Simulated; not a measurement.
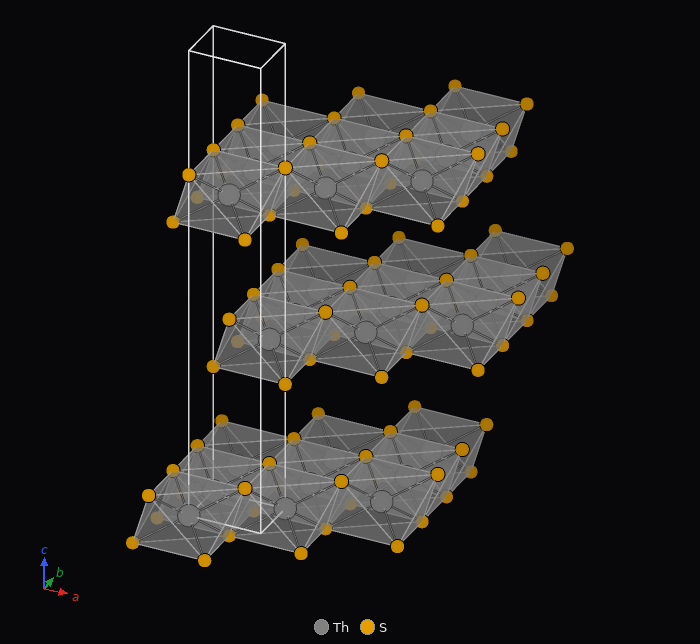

Polyhedra are drawn about Th (bonds: S–Th below 3.1 Å); other atoms are plain spheres.

ThS₂ (space group R-3m, No. 166): the end point of a relaxation at fixed volume with DFT PBEsol, scalar-relativistic, plane waves, PAW; the starting structure was generated, so it need not be a known form of this composition.

**What figure surrounds each Th atom, and what does it share with the other drawn polyhedra?**

Th: ThS6 octahedron, sharing edges with six neighbours.

**How do these polyhedra hang together as a whole?**

They form layers of edge-sharing octahedra parallel to (001).

The PBEsol fixed-volume relaxation behind this (3 atoms in its input) took 6 s of wall time on 4 threads (processor not recorded). The program was a development build.
